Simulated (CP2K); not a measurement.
# PM6 run of CH5AsN2Si (SMILES [H]/N=C1/[SiH2]N[AsH]1)

What is the energy difference between two shapes of CH5AsN2Si at PM6? 

The results are computed with CP2K 2026.2.

2 further runs of the same task are left out: 2 that didn't finish.

## Step 1: The system as given

The species is CH5AsN2Si (10 atoms), meant as a singlet with charge 0. SMILES: `[H]/N=C1/[SiH2]N[AsH]1`. The shape comes from a force field and isn't a relaxed structure.

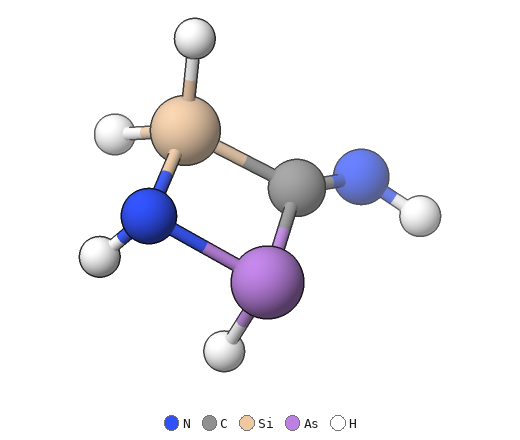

Viewed from a chosen angle; nitrogen blue, carbon grey, silicon light orange, arsenic purple, hydrogen white.

## Step 2: Energy and forces at PM6

Contents of molecule.pdb:

```
HETATM    1 N    MOL A   1      -1.928   0.230   1.047  1.00  0.00           N
HETATM    2 C    MOL A   1      -0.954   0.016   0.314  1.00  0.00           C
HETATM    3 Si   MOL A   1       0.364   1.003  -0.500  1.00  0.00          SI
HETATM    4 N    MOL A   1       1.284  -0.412  -1.136  1.00  0.00           N
HETATM    5 As   MOL A   1      -0.082  -1.614  -0.431  1.00  0.00          AS
HETATM    6 H    MOL A   1      -2.578  -0.476   1.366  1.00  0.00           H
HETATM    7 H    MOL A   1      -0.098   1.858  -1.558  1.00  0.00           H
HETATM    8 H    MOL A   1       1.269   1.712   0.501  1.00  0.00           H
HETATM    9 H    MOL A   1       2.091  -0.533  -0.537  1.00  0.00           H
HETATM   10 H    MOL A   1       0.716  -1.833   0.938  1.00  0.00           H
END
```

Contents of qs.inp:

```
&FORCE_EVAL
  METHOD QUICKSTEP
  &DFT
    # Quickstep
    &QS
      METHOD PM6
      EPS_DEFAULT 1.0E-10
      &SE
        &COULOMB
          CUTOFF [angstrom] 50
          RC_RANGE [angstrom] 0
        &END COULOMB
        &EXCHANGE
          CUTOFF [angstrom] 50
          RC_RANGE [angstrom] 0
        &END EXCHANGE
      &END SE
    &END QS
    &POISSON
      PERIODIC NONE
      POISSON_SOLVER ANALYTIC
    &END POISSON
    # SCF settings
    &SCF
      SCF_GUESS ATOMIC
      EPS_SCF 1.0E-07
      MAX_SCF 100
      &DIAGONALIZATION
        ALGORITHM STANDARD
      &END DIAGONALIZATION
      &MIXING
        METHOD DIRECT_P_MIXING
        ALPHA 0.4
      &END MIXING
    &END SCF
    # extra output
    &PRINT
      &MOMENTS
        PERIODIC F
        REFERENCE COM
        MAX_MOMENT 1
      &END MOMENTS
      &MO ON
        ENERGIES T
        OCCUPATION_NUMBERS T
        NDIGITS 6
        &EACH
          QS_SCF 0
        &END EACH
        ADD_LAST NUMERIC
      &END MO
      &HIRSHFELD OFF
      &END HIRSHFELD
    &END PRINT
  &END DFT
  &SUBSYS
    &CELL
      ABC 14.7 13.7 12.9
      PERIODIC NONE
    &END CELL
    &TOPOLOGY
      COORD_FILE_NAME molecule.pdb
      COORD_FILE_FORMAT PDB
      CONN_FILE_FORMAT OFF
      &CENTER_COORDINATES
      &END CENTER_COORDINATES
    &END TOPOLOGY
  &END SUBSYS
  # extra output
  &PRINT
    &FORCES ON
    &END FORCES
  &END PRINT
&END FORCE_EVAL

&GLOBAL
  PROJECT qs
  RUN_TYPE ENERGY_FORCE
  PRINT_LEVEL MEDIUM
&END GLOBAL
```

Run with:

```
$ OMP_NUM_THREADS=1 cp2k.psmp -i qs.inp -o qs.out
```

What it wrote:

```text
CP2K| version string:                                       CP2K version 2026.2
[...]
 GLOBAL| Method name                                                        CP2K
[...]
 GLOBAL| Run type                                                   ENERGY_FORCE
[...]
                             - Atoms:                                         10
[...]
                             - Spherical basis functions:                     35
[...]
 Number of electrons:                                                         28
[...]
     1 P_Mix/Diag. 0.40E+00    0.0     0.80011648       -20.6343484864 -2.06E+01
[...]
    26 DIIS/Diag.  0.46E-07    0.0     0.00000003       -27.4224098823  2.84E-14
  *** SCF run converged in    26 steps ***
  Core-core repulsion energy [eV]:                           1739.56997947597188
  Core Hamiltonian energy [eV]:                             -1188.82475297982501
  Two-electron integral energy [eV]:                        -2593.89389614991433
  Electronic energy [eV]:                                   -2485.77170105478217
  Total energy [eV]:                                         -746.20172157881029
  Atomic reference energy [eV]:                               749.03914774254304
  Heat of formation [kcal/mol]:                                65.43260695245422
[...]
 SE_DIPOLE| Moment [Debye]         -0.13292583       2.62186803      -1.97521924
 SE_DIPOLE| Derivative [a.u.]       0.00000000       0.00000000       0.00000000
 ENERGY| Total FORCE_EVAL ( QS ) energy [hartree]            -27.422409882289884
 FORCES| Atomic forces [hartree/bohr]
 FORCES|   Atom     x               y               z               |f|
 FORCES|      1 -4.65882686E-02  2.58569101E-02  3.16177251E-02   6.19574621E-02
 FORCES|      2  1.42254880E-02 -2.21150154E-02 -1.68168217E-02   3.12128805E-02
 FORCES|      3  3.67598483E-02  1.58333018E-02 -1.65638509E-03   4.00590003E-02
 FORCES|      4 -2.93000199E-02 -6.67461697E-04  2.32857579E-02   3.74321144E-02
 FORCES|      5  3.02801547E-02 -7.43231105E-03  9.20097557E-03   3.25082292E-02
 FORCES|      6  1.45226103E-03 -5.52107039E-03  8.47581610E-04   5.77145345E-03
 FORCES|      7 -3.65835674E-03  6.55166389E-03 -4.81740689E-03   8.91713423E-03
 FORCES|      8 -1.22386837E-02 -4.99435603E-03 -1.22780351E-02   1.80410397E-02
 FORCES|      9  2.44338552E-02 -1.71090248E-03 -9.98768338E-03   2.64517350E-02
 FORCES|     10 -1.53662784E-02 -5.80075873E-03 -1.93957081E-02   2.54158377E-02
 FORCES| Sum    -4.78783679E-16  5.27355937E-16 -1.38777878E-16
 FORCES| Total atomic force                                       7.25670307E-16
[...]
```

It took 0.82 s on 1 thread of AMD EPYC 9R45 (Zen 5), shared host; peak memory 0.19 GiB.

## Step 3: The distorted shape, same level

Contents of molecule.pdb:

```
HETATM    1 N    MOL A   1      -1.926   0.314   0.996  1.00  0.00           N
HETATM    2 C    MOL A   1      -1.059   0.115   0.383  1.00  0.00           C
HETATM    3 Si   MOL A   1       0.367   1.105  -0.433  1.00  0.00          SI
HETATM    4 N    MOL A   1       1.240  -0.399  -0.994  1.00  0.00           N
HETATM    5 As   MOL A   1      -0.094  -1.649  -0.482  1.00  0.00          AS
HETATM    6 H    MOL A   1      -2.577  -0.508   1.421  1.00  0.00           H
HETATM    7 H    MOL A   1      -0.163   1.917  -1.466  1.00  0.00           H
HETATM    8 H    MOL A   1       1.313   1.537   0.478  1.00  0.00           H
HETATM    9 H    MOL A   1       2.181  -0.628  -0.467  1.00  0.00           H
HETATM   10 H    MOL A   1       0.804  -1.825   1.025  1.00  0.00           H
END
```

Contents of calc.inp:

```
&FORCE_EVAL
 METHOD QUICKSTEP
 &DFT
  &QS
   METHOD PM6
   EPS_DEFAULT 1.0E-10
   &SE
    &COULOMB
     CUTOFF [angstrom] 50
     RC_RANGE [angstrom] 0
    &END
    &EXCHANGE
     CUTOFF [angstrom] 50
     RC_RANGE [angstrom] 0
    &END
   &END
  &END
  ! cluster boundary conditions
  &POISSON
   PERIODIC NONE
   POISSON_SOLVER ANALYTIC
  &END
  &SCF
   SCF_GUESS ATOMIC
   EPS_SCF 1.0E-07
   MAX_SCF 100
   &DIAGONALIZATION
    ALGORITHM STANDARD
   &END
   &MIXING
    METHOD DIRECT_P_MIXING
    ALPHA 0.4
   &END
  &END
  ! extra output
  &PRINT
   &MOMENTS
    PERIODIC F
    REFERENCE COM
    MAX_MOMENT 1
   &END
   &MO ON
    ENERGIES T
    OCCUPATION_NUMBERS T
    NDIGITS 6
    &EACH
     QS_SCF 0
    &END
    ADD_LAST NUMERIC
   &END
   &HIRSHFELD OFF
   &END
  &END
 &END
 &SUBSYS
  &CELL
   ABC 14.8 13.7 12.9
   PERIODIC NONE
  &END
  &TOPOLOGY
   COORD_FILE_NAME molecule.pdb
   COORD_FILE_FORMAT PDB
   CONN_FILE_FORMAT OFF
   &CENTER_COORDINATES
   &END
  &END
 &END
 ! extra output
 &PRINT
  &FORCES ON
  &END
 &END
&END

&GLOBAL
 PROJECT calc
 RUN_TYPE ENERGY_FORCE
 PRINT_LEVEL MEDIUM
&END
```

Run with:

```
$ OMP_NUM_THREADS=1 cp2k.psmp -i calc.inp > calc.out 2>&1
```

What it wrote:

```text
CP2K| version string:                                       CP2K version 2026.2
[...]
 GLOBAL| Method name                                                        CP2K
[...]
 GLOBAL| Run type                                                   ENERGY_FORCE
[...]
                             - Atoms:                                         10
[...]
                             - Spherical basis functions:                     35
[...]
 Number of electrons:                                                         28
[...]
     1 P_Mix/Diag. 0.40E+00    0.0     0.82758469       -20.5689830501 -2.06E+01
[...]
    26 DIIS/Diag.  0.29E-07    0.0     0.00000009       -27.3342300873 -6.39E-14
  *** SCF run converged in    26 steps ***
  Core-core repulsion energy [eV]:                           1740.78417286312424
  Core Hamiltonian energy [eV]:                             -1189.02725531968690
  Two-electron integral energy [eV]:                        -2591.11828974600303
  Electronic energy [eV]:                                   -2484.58640019268842
  Total energy [eV]:                                         -743.80222732956406
  Atomic reference energy [eV]:                               749.03914774254304
  Heat of formation [kcal/mol]:                               120.76626324363723
[...]
 SE_DIPOLE| Moment [Debye]          0.14710376       1.29668850      -2.02869005
 SE_DIPOLE| Derivative [a.u.]       0.00000000       0.00000000       0.00000000
 ENERGY| Total FORCE_EVAL ( QS ) energy [hartree]            -27.334230087322581
 FORCES| Atomic forces [hartree/bohr]
 FORCES|   Atom     x               y               z               |f|
 FORCES|      1 -3.56888271E-01  3.10945889E-02  2.57508154E-01   4.41187671E-01
 FORCES|      2  3.35843602E-01 -7.02122611E-02 -2.45283116E-01   4.21763551E-01
 FORCES|      3  1.11038700E-02 -6.97655693E-02 -1.81032068E-02   7.29263785E-02
 FORCES|      4  1.64988546E-03  5.63205818E-03  2.54132405E-02   2.60820818E-02
 FORCES|      5  4.56194379E-02  1.93923795E-02  5.62987679E-02   7.50116575E-02
 FORCES|      6  1.32924663E-02  3.67291543E-02 -1.22166455E-02   4.09263590E-02
 FORCES|      7 -2.00448033E-03  1.39644408E-02 -9.18232786E-03   1.68326675E-02
 FORCES|      8  1.24893296E-02  2.64176921E-02  1.97974097E-02   3.52961080E-02
 FORCES|      9 -2.38860137E-02  1.25373523E-02 -2.69633181E-02   3.81411507E-02
 FORCES|     10 -3.72198254E-02 -5.78983577E-03 -4.72689579E-02   6.04416412E-02
 FORCES| Sum    -2.77555756E-16  5.55111512E-17  1.94289029E-16
 FORCES| Total atomic force                                       3.43317510E-16
[...]
```

It took 0.82 s on 1 thread of AMD EPYC 9R45 (Zen 5), shared host; peak memory 0.19 GiB.

## Step 4: Summary of results

Level: PM6.

| quantity | value |
| --- | --- |
| first shape: total energy | -27.42241 Eh |
| first shape: dipole moment | 3.29 D |
| first shape: HOMO energy | -8.18 eV |
| first shape: heat of formation at this unrelaxed shape | 65.4 kcal/mol |
| first shape: largest force on an atom | 3.186 eV/Å |
| distorted shape: total energy | -27.33423 Eh |
| distorted shape: dipole moment | 2.41 D |
| distorted shape: HOMO energy | -7.27 eV |
| distorted shape: heat of formation at this unrelaxed shape | 120.8 kcal/mol |
| distorted shape: largest force on an atom | 22.687 eV/Å |
| energy change with the atoms displaced | 2.399 eV |

In words: With the atoms displaced the energy rises by 2.40 eV (232 kJ/mol). The first shape isn't relaxed at this level, so the change isn't measured from a minimum. The largest force (first shape) is 3.19 eV/Å: the shape isn't a stationary point for this species at this level.
